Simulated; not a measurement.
# What other settings do to the phonons of LiTi2 (built on the sites of a database entry of Zr2Cu)

Wanted: the effect of changed and faulty phonon settings on LiTi2 (built on the sites of a database entry of Zr2Cu).

Method: DFT PBEsol, scalar-relativistic, plane waves, PAW.

The structure was built from a prototype and need not be the compound's stable phase.

## 1. Starting point

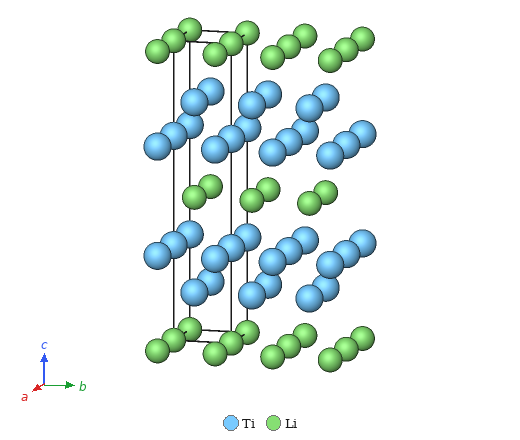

Start, viewed slightly off an axis; titanium blue, lithium green. 2×3×1 cells are drawn. This picture shows the conventional cell, with its axes. Some periodic images of atoms are drawn too.

## 2. Modes at Γ

The cell comes from relaxations at this level that are not shown. The zone centre is the only wavevector solved here; it holds the modes that light can see, as far as symmetry allows. No field response is asked, since the mesh shows no gap.

The input, input.yaml:

```yaml
crystal:
  lattice:
    - [-1.37698485, 1.37698485, 7.0203421346]
    - [1.37698485, -1.37698485, 7.0203421346]
    - [1.37698485, 1.37698485, -7.0203421346]
  atoms:
    - { symbol: Ti, position: [0.3175905661, 0.3175905661, 0.0] }
    - { symbol: Ti, position: [0.6824094339, 0.6824094339, 0.0] }
    - { symbol: Li, position: [0.0, 0.0, 0.0] }
kpoints:
  mp_grid: { grid: [24, 24, 24] }
hamiltonian:
  xc: pbesol
scf:
  occupations: { method: methfessel_paxton, width: 0.2 }
output:
  eigenvalues: true
phonons:
  method: dfpt
```

Launch:

```console
$ dft run input.yaml --threads 8 --pin off --max-ram 14336MiB --backend cpu --events-out ev --progress --plain --runs-dir out
```

Numbers of over 12 decimals in the logs are rounded to 6 here.

The log of the run:

```text
zone centre: on kpoints.mp_grid the ground state, and the responses unless they are solved on pairs of k-points, stand on 1963 of the mesh's 13824 k-points, reduced under 4 symmetry operations, with k and −k counted as one. Each operation leaves every solved displacement unchanged or reverses it
Engine: dft, aarch64-unknown-linux-gnu
Pseudopotentials: kind: paw
Pseudopotential: Ti, paw, valence charge 12, recommended cutoff 420 eV (normal), Ti.paw
Pseudopotential: Li, paw, valence charge 3, recommended cutoff 420 eV (normal), Li.paw
Functional definition: PBEsol
  exchange = pbesol_x
  correlation = pbesol_c
Crystal: 3 atoms, lattice volume = 53.245 Å³
Basis set: ecut = 420 eV, 1043 PW (Γ), exchange–correlation on 100×100×100 points (8 copies of the dense FFT grid, shifted against one another)
Bands: 18, of which v1, the nominal top of the filled ones, is band 14 counted from 1 (13 counted from 0)
Symmetry: 16 space group operations
k-points: 1963 of 13824 (irreducible under 4 space group operations, time reversal used)
Non-local potential: Ti, projectors of the file, l = 0: 3, l = 1: 2, l = 2: 3, l = 3: 1
Non-local potential: Li, projectors of the file, l = 0: 3, l = 1: 2, l = 2: 1
PAW form: soft (Blöchl's): semilocal exchange-correlation on the pseudo side does not see the compensation charge
PAW frozen core: Ti, regenerated for the run's functional, and the local potential with it (the file was generated under x = pbe(κ = 0.804, μ = 0.219515), c = pbe(β = 0.066725))
PAW one-centre angular grid: Ti, 590 points (default); XC on 64 Gauss nodes
PAW one-centre angular grid: Li, 110 points (default); XC on 64 Gauss nodes
Initial density: superposition of atomic densities (neutral atoms: chi_scale 0, normalization atom), corrected by the library's trained network
Initial wavefunctions: pseudopotential atomic-orbital guess
Functional: x = pbesol(κ = 0.804, μ = 0.123457), c = pbesol(β = 0.046)
SCF iter   1: F=—  HF=-5150.392894 eV  |F-HF|=—  |Δ(HF+E_count)|=         —  Δρ=7.06e-3  dr2=6.30e-2  ethr=1.77e-3  ⟨swp⟩=3.3  Hψ=121908  notcnv=0
preconditioner: auto → Kerker (q_TF=auto, 2.436 Å⁻¹)  [metal: Δε(μ)=0.002 eV  Ē_g=2.866 eV  σ=0.200 eV  W_gap=0.01  n_scr=12 (ndim 8)  ℏωp=15.3 eV  f_vac=0.000  D(μ)=2.09/eV (n_scr^D=20)]
SCF iter   2: F=—  HF=-5150.385554 eV  |F-HF|=—  |Δ(HF+E_count)|=   7.34e-3  S|Δr|=    0.00e0  Δρ=4.23e-3  dr2=3.34e-2  ethr=2.33e-4  ⟨swp⟩=1.0  Hψ=51038  notcnv=0
SCF iter   3: F=—  HF=-5150.379270 eV  |F-HF|=—  |Δ(HF+E_count)|=   6.28e-3  S|Δr|=    0.00e0  Δρ=7.23e-4  dr2=1.14e-3  ethr=1.24e-4  ⟨swp⟩=2.0  Hψ=41690  notcnv=0
SCF iter   4: F=—  HF=-5150.379051 eV  |F-HF|=—  |Δ(HF+E_count)|=   2.19e-4  S|Δr|=    0.00e0  Δρ=2.57e-4  dr2=6.26e-5  ethr=4.20e-6  ⟨swp⟩=1.8  Hψ=40370  notcnv=0
SCF iter   5: F=—  HF=-5150.379038 eV  |F-HF|=—  |Δ(HF+E_count)|=   1.33e-5  S|Δr|=    0.00e0  Δρ=7.15e-5  dr2=3.84e-6  ethr=2.32e-7  ⟨swp⟩=2.0  Hψ=43408  notcnv=0
SCF iter   6: F=—  HF=-5150.379041 eV  |F-HF|=—  |Δ(HF+E_count)|=   2.92e-6  S|Δr|=    0.00e0  Δρ=1.96e-5  dr2=2.44e-7  ethr=1.42e-8  ⟨swp⟩=2.8  Hψ=58658  notcnv=0
SCF iter   7: F=—  HF=-5150.379077 eV  |F-HF|=—  |Δ(HF+E_count)|=   3.67e-5  S|Δr|=    0.00e0  Δρ=4.37e-6  dr2=1.37e-8  ethr=9.02e-10  ⟨swp⟩=2.1  Hψ=57699  notcnv=0
SCF iter   8: F=—  HF=-5150.379077 eV  |F-HF|=—  |Δ(HF+E_count)|=   1.26e-9  S|Δr|=    0.00e0  Δρ=1.13e-6  dr2=8.18e-10  ethr=5.08e-11  ⟨swp⟩=2.1  Hψ=42201  notcnv=0
SCF iter   9: F=—  HF=-5150.379077 eV  |F-HF|=—  |Δ(HF+E_count)|=  9.28e-11  S|Δr|=    0.00e0  Δρ=3.53e-7  dr2=6.91e-11  ethr=3.03e-12  ⟨swp⟩=2.7  Hψ=56495  notcnv=0
SCF iter  10: F=-5150.379077 eV  HF=-5150.379077 eV  |F-HF|=9.09e-13  |Δ(HF+E_count)|=  1.64e-11  S|Δr|=    0.00e0  Δρ=9.84e-8  dr2=4.52e-12  ethr=1.00e-12  ⟨swp⟩=4.9  Hψ=130825  notcnv=0
SCF 1 converged in 10 iterations: F = -5150.379077 eV  dr2 = 4.52e-12
  greatest PAW one-centre occupation: 1.000 electrons in one spin orbital (limit 2), on the Li atom at site 2 (counted from 0), in its partial waves of l = 0
DFPT response loops at Γ: preconditioner auto → Kerker (q_TF=auto, 2.436 Å⁻¹) (partly filled bands, converged f_vac=0.000); β = 1.00, the filter's whole step (`scf.mixing.beta` (0.50) is not read by the response loops under this deck's `scf.mixing.preconditioner`; to damp them name `kerker` or `kerker_dos`, under which they read `scf.mixing.beta`, and type it under 1.00, their step now; both keys bind the ground state too); Broyden in place of MSR1
SCF converged after 10 iterations
Stability not checked: this state was not tested for a lower state beside it, because cold or Methfessel-Paxton smearing, or corrected tetrahedra, fill the levels in a way that the test cannot read (fill_not_monotonic; see scf.lower_state_search)
Free energy (F): -5150.379077 eV
Harris-Foulkes:  -5150.379077 eV  (|F-HF|=9.09e-13)
Internal energy: -5150.381850 eV  (E = F + TS)
E sigma→0 (E₀):  -5150.379770 eV
Entropy (-TS):   0.002772 eV (0.924 meV/atom)
Fermi energy:    8.882370 eV
--- Per-component energies (eV) ---
  E_band       = -480.061718
  E_kinetic    = 568.206757
  E_local      = -2936.832855  (includes V_loc(G=0)·N_el)
  E_nonlocal   = -13.130713
  E_hartree    = 1255.989548
  E_xc         = -203.600660
  E_vxc        = -256.232308  (∫ρ·V_xc dr)
  E_paw        = -2065.436584  (= ΣΔE_a)
  E_vpaw       = -354.051947  (= ΣTr[D̂ρ^β])
  E_aug_tail   = 0.000236  (compensation charges beyond the density's cutoff)
  E_ewald      = -1755.856348
  E_core_change = 0.278769  (= ΣΔE_core)
  E_smearing   = 0.002772  (= −TS)
  E_closure    = 0.000000  (closes the sum)
  Σ components = -5150.379077   (vs F -5150.379077, Δ=0.00e0)
--- Band table (eV; the first three rows and the last of 1963) ---
  k-point 0: bands = [... 10 lower, 5.6741, 7.2039, 7.2915, 8.2580, 8.9706, 10.5552, 10.5552, 11.3385]
  k-point 1: bands = [... 10 lower, 5.7455, 7.2379, 7.3347, 8.2759, 9.0068, 10.5110, 10.6006, 11.2269]
  k-point 2: bands = [... 10 lower, 5.9550, 7.3361, 7.4615, 8.3301, 9.1138, 10.3862, 10.7240, 10.9538]
  k-point 1962: bands = [... 10 lower, 5.1007, 6.9641, 7.2893, 8.9747, 9.2392, 10.5450, 10.5450, 11.4237]
--- Phonons (Γ-DFPT): 4 representative perturbations + reference, on 1963 of 13824 k-points (Σ response iterations 13) ---
  k mesh reduced under 4 symmetry operations, with k and −k counted as one. Each operation leaves every solved displacement unchanged or reverses it
  ASR residual: 1.778e-5 → 0.000e0 eV/Å²; symmetrization residual: 5.853e-7 eV/Å²
  ASR residual per site (eV/Å²): 5.82e-6 5.82e-6 1.78e-5
  Γ frequencies (cm⁻¹): 0.00 0.00 0.00 149.65 149.65 200.22 200.22 289.30 317.34
  non-analytic LO–TO correction: not included (Born effective charges unavailable; polar crystals: no LO–TO splitting at Γ)
```

Run time: 5.3 min. Hardware: 8 threads of Arm Neoverse V2, shared host; peak memory 6.3 GiB; 40 min of CPU time.

Reading the cycles: dr2 is the Hartree energy of the density residual (eV), the measure of convergence; HF is the Harris–Foulkes estimate of the energy, which meets the free energy F at convergence.

This step gave:

| Property | Result |
| --- | --- |
| volume per atom | 17.75 Å³ |
| gap on the k-mesh | 0 eV |
| sum-rule residual before enforcement | 1.78e-5 eV/Å² |
| point group | 4/mmm |
| highest optical mode at the zone centre (no LO-TO term) | 317.3 cm⁻¹ |
| lowest optical zone-centre mode | 149.7 cm⁻¹ |

Patterns of degenerate modes are one choice out of their space. Modes at Γ, with each element's share of the kinetic energy:

```tsv
mode	frequency (cm⁻¹)	symmetry	Ti %	Li %
1	0.0	acoustic	93	7
2	0.0	acoustic	93	7
3	0.0	acoustic	93	7
4	149.7	Eu	7	93
5	149.7	Eu	7	93
6	200.2	Eg	100	0
7	200.2	Eg	100	0
8	289.3	A1g	100	0
9	317.3	A2u	7	93
```

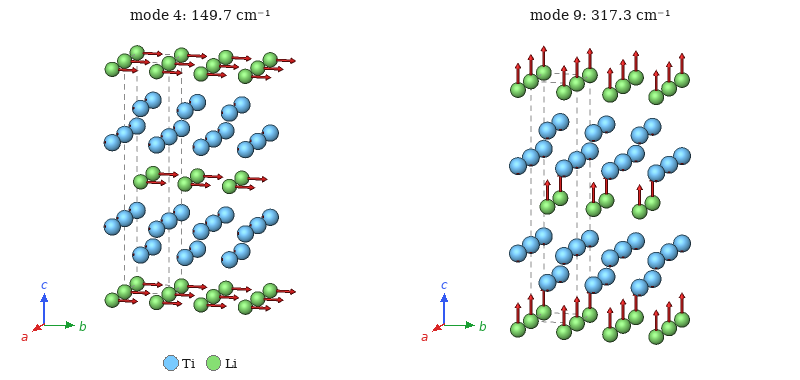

Displacement patterns of modes 4 and 9 at Γ; arrows are exaggerated. 2×3×1 conventional cells are drawn. Some periodic images of atoms are drawn too.

Before it was imposed, the acoustic sum rule was missed by 1.8e-5 eV/Å². Small misses are needed for a sound result but don't prove that mesh and cutoff are converged. The lowest optical mode is real, 150 cm⁻¹.

## 3. Test: a smaller cell

The change under test: a smaller cell. A smaller cell should stiffen most modes. Against the base run the input also has a 2×2×2 q mesh and a cap on SCF iterations.

The input, input.yaml:

```yaml
crystal:
  lattice:
    - [-1.3081356075, 1.3081356075, 6.6693250278]
    - [1.3081356075, -1.3081356075, 6.6693250278]
    - [1.3081356075, 1.3081356075, -6.6693250278]
  atoms:
    - { symbol: Ti, position: [0.3175905661, 0.3175905661, 0.0] }
    - { symbol: Ti, position: [0.6824094339, 0.6824094339, 0.0] }
    - { symbol: Li, position: [0.0, 0.0, 0.0] }
kpoints:
  mp_grid: { grid: [24, 24, 24] }
hamiltonian:
  xc: pbesol
scf:
  occupations: { method: methfessel_paxton, width: 0.2 }
  max_iter: 50
output:
  eigenvalues: true
phonons:
  method: dfpt
  qmesh: [2, 2, 2]
  temperatures: { t_max: 1000, t_step: 50 }
  qpath:
    path:
      - [[0.0, 0.0, 0.0], [0.0, 0.0, 0.5], [0.25, 0.25, 0.25], [0.0, 0.5, 0.0], [0.0, 0.0, 0.0], [0.5, 0.5, -0.5], [0.25961793, 0.74038207, -0.25961793]]
      - [[-0.25961793, 0.25961793, 0.25961793], [0.0, 0.0, 0.0]]
      - [[0.0, 0.0, 0.5], [-0.01923587, 0.01923587, 0.5]]
      - [[0.5, 0.5, -0.01923587], [0.5, 0.5, -0.5]]
    npoints: 10
```

The log of the run:

```text
Engine: dft, aarch64-unknown-linux-gnu
Pseudopotentials: kind: paw
Pseudopotential: Ti, paw, valence charge 12, recommended cutoff 420 eV (normal), Ti.paw
Pseudopotential: Li, paw, valence charge 3, recommended cutoff 420 eV (normal), Li.paw
Functional definition: PBEsol
  exchange = pbesol_x
  correlation = pbesol_c
Crystal: 3 atoms, lattice volume = 45.651 Å³
Basis set: ecut = 420 eV, 899 PW (Γ), exchange–correlation on 96×96×96 points (8 copies of the dense FFT grid, shifted against one another)
Bands: 18, of which v1, the nominal top of the filled ones, is band 14 counted from 1 (13 counted from 0)
Symmetry: 16 space group operations
k-points: 1063 of 13824
Non-local potential: Ti, projectors of the file, l = 0: 3, l = 1: 2, l = 2: 3, l = 3: 1
Non-local potential: Li, projectors of the file, l = 0: 3, l = 1: 2, l = 2: 1
PAW form: soft (Blöchl's): semilocal exchange-correlation on the pseudo side does not see the compensation charge
PAW frozen core: Ti, regenerated for the run's functional, and the local potential with it (the file was generated under x = pbe(κ = 0.804, μ = 0.219515), c = pbe(β = 0.066725))
PAW one-centre angular grid: Ti, 590 points (default); XC on 64 Gauss nodes
PAW one-centre angular grid: Li, 110 points (default); XC on 64 Gauss nodes
Initial density: superposition of atomic densities (neutral atoms: chi_scale 0, normalization atom), corrected by the library's trained network
Initial wavefunctions: pseudopotential atomic-orbital guess
Functional: x = pbesol(κ = 0.804, μ = 0.123457), c = pbesol(β = 0.046)
SCF iter   1: F=—  HF=-5150.090622 eV  |F-HF|=—  |Δ(HF+E_count)|=         —  Δρ=8.28e-3  dr2=1.17e-1  ethr=1.77e-3  ⟨swp⟩=3.5  Hψ=68897  notcnv=0
preconditioner: auto → Kerker (q_TF=auto, 2.500 Å⁻¹)  [metal: Δε(μ)=0.001 eV  Ē_g=3.247 eV  σ=0.200 eV  W_gap=0.00  n_scr=12 (ndim 8)  ℏωp=16.5 eV  f_vac=0.000  D(μ)=2.04/eV (n_scr^D=22)]
SCF iter   2: F=—  HF=-5150.078451 eV  |F-HF|=—  |Δ(HF+E_count)|=   1.22e-2  S|Δr|=    0.00e0  Δρ=5.20e-3  dr2=5.71e-2  ethr=4.34e-4  ⟨swp⟩=1.0  Hψ=27638  notcnv=0
SCF iter   3: F=—  HF=-5150.068531 eV  |F-HF|=—  |Δ(HF+E_count)|=   9.92e-3  S|Δr|=    0.00e0  Δρ=8.08e-4  dr2=6.19e-4  ethr=2.11e-4  ⟨swp⟩=2.0  Hψ=23072  notcnv=0
SCF iter   4: F=—  HF=-5150.068415 eV  |F-HF|=—  |Δ(HF+E_count)|=   1.16e-4  S|Δr|=    0.00e0  Δρ=3.25e-4  dr2=9.30e-5  ethr=2.29e-6  ⟨swp⟩=2.0  Hψ=22809  notcnv=0
SCF iter   5: F=—  HF=-5150.068389 eV  |F-HF|=—  |Δ(HF+E_count)|=   2.66e-5  S|Δr|=    0.00e0  Δρ=8.68e-5  dr2=4.15e-6  ethr=3.44e-7  ⟨swp⟩=2.0  Hψ=23676  notcnv=0
SCF iter   6: F=—  HF=-5150.068390 eV  |F-HF|=—  |Δ(HF+E_count)|=   1.75e-6  S|Δr|=    0.00e0  Δρ=2.57e-5  dr2=3.34e-7  ethr=1.54e-8  ⟨swp⟩=2.5  Hψ=31505  notcnv=0
SCF iter   7: F=—  HF=-5150.068408 eV  |F-HF|=—  |Δ(HF+E_count)|=   1.78e-5  S|Δr|=    0.00e0  Δρ=5.61e-6  dr2=1.99e-8  ethr=1.24e-9  ⟨swp⟩=3.0  Hψ=30247  notcnv=0
SCF iter   8: F=—  HF=-5150.068408 eV  |F-HF|=—  |Δ(HF+E_count)|=   2.96e-9  S|Δr|=    0.00e0  Δρ=1.76e-6  dr2=1.45e-9  ethr=7.39e-11  ⟨swp⟩=2.1  Hψ=24240  notcnv=0
SCF iter   9: F=—  HF=-5150.068408 eV  |F-HF|=—  |Δ(HF+E_count)|=  2.99e-10  S|Δr|=    0.00e0  Δρ=4.08e-7  dr2=8.77e-11  ethr=5.36e-12  ⟨swp⟩=2.9  Hψ=34599  notcnv=0
SCF iter  10: F=-5150.068408 eV  HF=-5150.068408 eV  |F-HF|=9.09e-13  |Δ(HF+E_count)|=  1.73e-11  S|Δr|=    0.00e0  Δρ=1.07e-7  dr2=5.82e-12  ethr=1.00e-12  ⟨swp⟩=5.3  Hψ=72075  notcnv=0
SCF 1 converged in 10 iterations: F = -5150.068408 eV  dr2 = 5.82e-12
[...]
phonons: the bands overlap, so this run is a metal and interpolates without the dipole-dipole term. If the crystal is really an insulator or semiconductor, its LO-TO splitting is missing
NSCF: frozen V_eff on 1063 k-points
NSCF: frozen V_eff on 1963 k-points
DFPT response loops at q = (0, 0, 0) (fractional): preconditioner auto → Kerker (q_TF=auto, 2.500 Å⁻¹) (partly filled bands, converged f_vac=0.000); β = 1.00, the filter's whole step (`scf.mixing.beta` (0.50) is not read by the response loops under this deck's `scf.mixing.preconditioner`; to damp them name `kerker` or `kerker_dos`, under which they read `scf.mixing.beta`, and type it under 1.00, their step now; both keys bind the ground state too); Broyden in place of MSR1
NSCF: frozen V_eff on 7228 k-points
DFPT response loops at q = (0, 0, -0.5) (fractional): mixed as the last ones told, above
NSCF: frozen V_eff on 7228 k-points
DFPT response loops at q = (0, -0.5, 0) (fractional): mixed as the last ones told, above
```

Run time: 11 min. Hardware: 8 threads; peak memory 7.8 GiB.

The run was cut off at the time limit after its SCF cycle had converged; no result of it is taken.

The program's message: “Warning: RAYON”

The fault put into the input: a cell 5 % too short on each side.

## 4. Test: symmetry off

The change under test: symmetry off. The result should not change, only the cost.

The input, input.yaml:

```yaml
crystal:
  lattice:
    - [-1.37698485, 1.37698485, 7.0203421346]
    - [1.37698485, -1.37698485, 7.0203421346]
    - [1.37698485, 1.37698485, -7.0203421346]
  atoms:
    - { symbol: Ti, position: [0.3175905661, 0.3175905661, 0.0] }
    - { symbol: Ti, position: [0.6824094339, 0.6824094339, 0.0] }
    - { symbol: Li, position: [0.0, 0.0, 0.0] }
  symmetry: { detect: false }
kpoints:
  mp_grid: { grid: [24, 24, 24] }
hamiltonian:
  xc: pbesol
scf:
  occupations: { method: methfessel_paxton, width: 0.2 }
output:
  eigenvalues: true
phonons:
  method: dfpt
```

The log of the run:

```text
Engine: dft, aarch64-unknown-linux-gnu
Pseudopotentials: kind: paw
Pseudopotential: Ti, paw, valence charge 12, recommended cutoff 420 eV (normal), Ti.paw
Pseudopotential: Li, paw, valence charge 3, recommended cutoff 420 eV (normal), Li.paw
Functional definition: PBEsol
  exchange = pbesol_x
  correlation = pbesol_c
Crystal: 3 atoms, lattice volume = 53.245 Å³
Basis set: ecut = 420 eV, 1043 PW (Γ), exchange–correlation on 100×100×100 points (8 copies of the dense FFT grid, shifted against one another)
Bands: 18, of which v1, the nominal top of the filled ones, is band 14 counted from 1 (13 counted from 0)
Symmetry: 1 space group operations
k-points: 6916 of 13824 (time reversal used)
Non-local potential: Ti, projectors of the file, l = 0: 3, l = 1: 2, l = 2: 3, l = 3: 1
Non-local potential: Li, projectors of the file, l = 0: 3, l = 1: 2, l = 2: 1
PAW form: soft (Blöchl's): semilocal exchange-correlation on the pseudo side does not see the compensation charge
PAW frozen core: Ti, regenerated for the run's functional, and the local potential with it (the file was generated under x = pbe(κ = 0.804, μ = 0.219515), c = pbe(β = 0.066725))
PAW one-centre angular grid: Ti, 590 points (default); XC on 64 Gauss nodes
PAW one-centre angular grid: Li, 110 points (default); XC on 64 Gauss nodes
Initial density: superposition of atomic densities (neutral atoms: chi_scale 0, normalization atom), corrected by the library's trained network
Initial wavefunctions: pseudopotential atomic-orbital guess
Functional: x = pbesol(κ = 0.804, μ = 0.123457), c = pbesol(β = 0.046)
SCF iter   1: F=—  HF=-5150.392884 eV  |F-HF|=—  |Δ(HF+E_count)|=         —  Δρ=7.06e-3  dr2=6.30e-2  ethr=1.77e-3  ⟨swp⟩=3.3  Hψ=428961  notcnv=0
preconditioner: auto → Kerker (q_TF=auto, 2.436 Å⁻¹)  [metal: Δε(μ)=0.002 eV  Ē_g=2.866 eV  σ=0.200 eV  W_gap=0.01  n_scr=12 (ndim 8)  ℏωp=15.3 eV  f_vac=0.000  D(μ)=2.09/eV (n_scr^D=20)]
SCF iter   2: F=—  HF=-5150.385554 eV  |F-HF|=—  |Δ(HF+E_count)|=   7.33e-3  S|Δr|=    0.00e0  Δρ=4.23e-3  dr2=3.34e-2  ethr=2.33e-4  ⟨swp⟩=1.0  Hψ=179816  notcnv=0
SCF iter   3: F=—  HF=-5150.379268 eV  |F-HF|=—  |Δ(HF+E_count)|=   6.29e-3  S|Δr|=    0.00e0  Δρ=7.23e-4  dr2=1.13e-3  ethr=1.24e-4  ⟨swp⟩=2.0  Hψ=147246  notcnv=0
SCF iter   4: F=—  HF=-5150.379051 eV  |F-HF|=—  |Δ(HF+E_count)|=   2.18e-4  S|Δr|=    0.00e0  Δρ=2.57e-4  dr2=6.24e-5  ethr=4.20e-6  ⟨swp⟩=1.8  Hψ=141989  notcnv=0
SCF iter   5: F=—  HF=-5150.379039 eV  |F-HF|=—  |Δ(HF+E_count)|=   1.12e-5  S|Δr|=    0.00e0  Δρ=7.13e-5  dr2=3.82e-6  ethr=2.31e-7  ⟨swp⟩=2.0  Hψ=152954  notcnv=0
SCF iter   6: F=—  HF=-5150.379039 eV  |F-HF|=—  |Δ(HF+E_count)|=   2.78e-7  S|Δr|=    0.00e0  Δρ=1.96e-5  dr2=2.43e-7  ethr=1.41e-8  ⟨swp⟩=2.9  Hψ=206766  notcnv=0
SCF iter   7: F=—  HF=-5150.379077 eV  |F-HF|=—  |Δ(HF+E_count)|=   3.82e-5  S|Δr|=    0.00e0  Δρ=4.37e-6  dr2=1.37e-8  ethr=9.00e-10  ⟨swp⟩=2.1  Hψ=203358  notcnv=0
SCF iter   8: F=—  HF=-5150.379077 eV  |F-HF|=—  |Δ(HF+E_count)|=   1.27e-9  S|Δr|=    0.00e0  Δρ=1.13e-6  dr2=8.15e-10  ethr=5.07e-11  ⟨swp⟩=2.1  Hψ=150248  notcnv=0
SCF iter   9: F=—  HF=-5150.379077 eV  |F-HF|=—  |Δ(HF+E_count)|=  9.46e-11  S|Δr|=    0.00e0  Δρ=3.51e-7  dr2=6.84e-11  ethr=3.02e-12  ⟨swp⟩=2.9  Hψ=203448  notcnv=0
SCF iter  10: F=-5150.379077 eV  HF=-5150.379077 eV  |F-HF|=1.82e-12  |Δ(HF+E_count)|=  1.18e-11  S|Δr|=    0.00e0  Δρ=9.82e-8  dr2=4.49e-12  ethr=1.00e-12  ⟨swp⟩=4.9  Hψ=461284  notcnv=0
SCF 1 converged in 10 iterations: F = -5150.379077 eV  dr2 = 4.49e-12
[...]
DFPT response loops at Γ: preconditioner auto → Kerker (q_TF=auto, 2.436 Å⁻¹) (partly filled bands, converged f_vac=0.000); β = 1.00, the filter's whole step (`scf.mixing.beta` (0.50) is not read by the response loops under this deck's `scf.mixing.preconditioner`; to damp them name `kerker` or `kerker_dos`, under which they read `scf.mixing.beta`, and type it under 1.00, their step now; both keys bind the ground state too); Broyden in place of MSR1
the response loops of the zone centre start from zero, take more passes and end by a threshold: the memory limit or budget leaves too little room for the subspace of the ground state's own states beside the solves, or none could be made (phonons.method)
```

It took 10 min on 8 threads; peak memory 7 GiB.

The run was cut off at the time limit after its SCF cycle had converged; no result of it is taken.

The program's message: “Warning: RAYON”

## 5. Summary of results

```yaml
highest_optical_mode_at_the_zone_centre_no_lo_to_term_base: 317 cm⁻¹
lowest_optical_zone_centre_mode_base: 150 cm⁻¹
```

What this shows: With a smaller cell the run was stopped at its time limit after 638 s, which says nothing on the setting. With symmetry off the run was stopped at its time limit after 606 s, which says nothing on the setting. With no gap, or one that is small against the smearing, the frequencies hang on the k mesh and the smearing, most of all near Kohn anomalies. The phonon runs are without spin polarisation, although the cell has an odd electron count. The starting cell was built on a prototype and not taken from a measurement, so the phase need not exist. These are harmonic frequencies at zero temperature: anharmonic shifts, linewidths and thermal expansion are left out.

[Logs are printed without paths, hosts, clocks, repeated set-up lines and the standing remarks that a program may print on its own settings, such as how far it seeks lower states.]

[Hosts, paths, dates, database ids (printed as entryN), source tags and the programs' standing remarks are cut or masked in the printed files.]
